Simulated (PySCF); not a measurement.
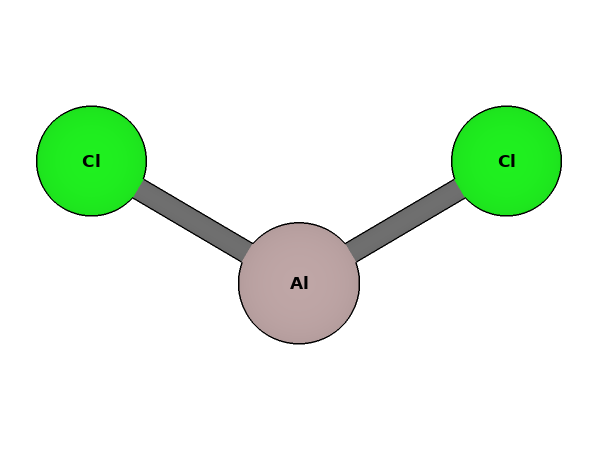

Every bond is drawn as one stick, whatever its order.

State: neutral, doublet. Computed geometry: PBE0/def2-TZVP optimisation.

Give the formula.

Answer. AlCl₂, 3 atoms: 1 aluminium and 2 chlorine.

Give a SMILES string for it.

Answer. [Cl][Al][Cl]

What is the point group of this geometry?

Answer. C2v.

How many bonds of each kind are drawn?

Answer. 2 Al–Cl.

The parts below concern this one geometry. Atoms keep their numbers from picture to picture.

## Shape

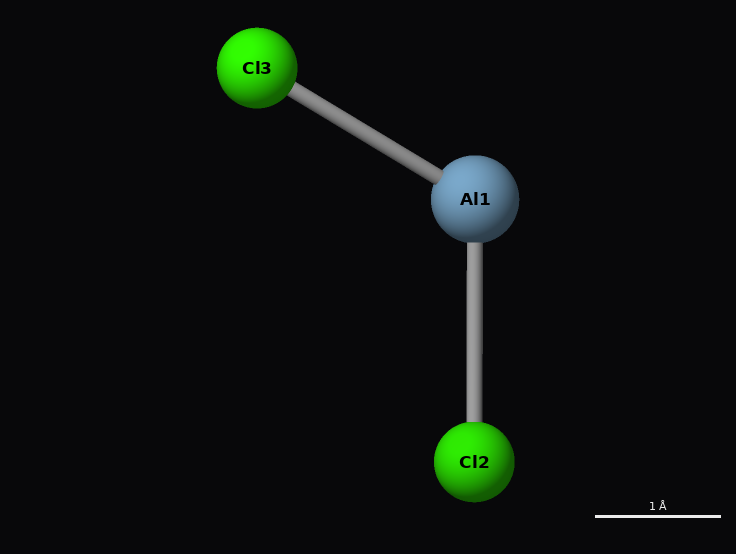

The atoms are numbered.

What is the geometry at Al1?

Answer. Al1 has 2 neighbours (Cl2 at 2.10, Cl3 at 2.10 Å); the arrangement is bent.

## Spin distribution

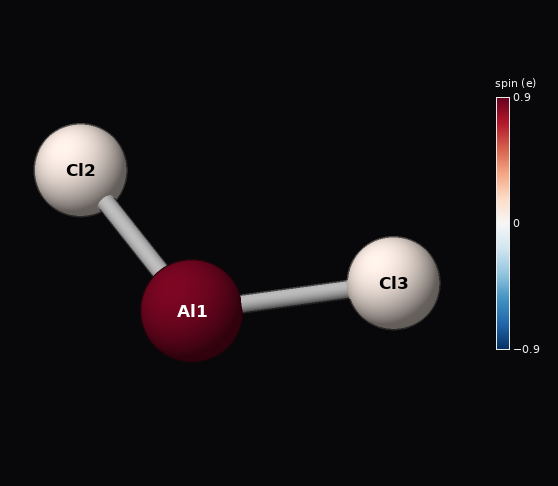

Atoms are coloured by their Mulliken spin populations. Properties computed with UKS-based PBE0, Al def2-TZVP, Cl def2-TZVP; non-relativistic; density fitting (PySCF 2.14.0).

List the Mulliken spin populations.

| atom | value (e) |
| --- | --- |
| Al1 | 0.85 |
| Cl2 | 0.07 |
| Cl3 | 0.07 |

## Charges

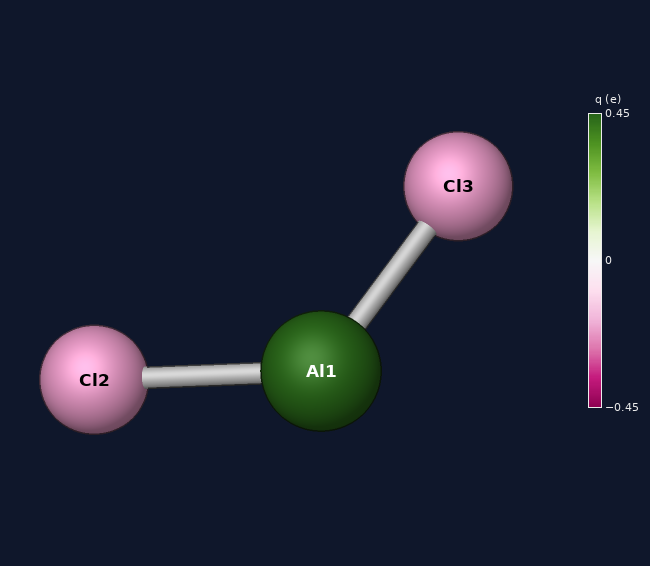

Atoms are coloured by their Mulliken charges. Method: UKS-based PBE0, Al def2-TZVP, Cl def2-TZVP; non-relativistic; density fitting (PySCF 2.14.0).

Give the Mulliken charges atom by atom.

```json
{"atom": "Al1", "value (e)": "0.44"}
{"atom": "Cl2", "value (e)": "−0.22"}
{"atom": "Cl3", "value (e)": "−0.22"}
```

## Vibrations

Harmonic vibrations computed with UKS-based PBE0, Al def2-TZVP, Cl def2-TZVP; non-relativistic; density fitting (PySCF 2.14.0) at a stationary point of the same level.

List the wavenumbers.

Answer. 3 modes: 146, 459, 574 cm⁻¹.

Mulliken values depend strongly on the basis set.

The PySCF run behind this (3 atoms in its input) took 22 s of wall time on 4 threads of Arm Neoverse V2. The host was shared with other jobs, which can slow a run.
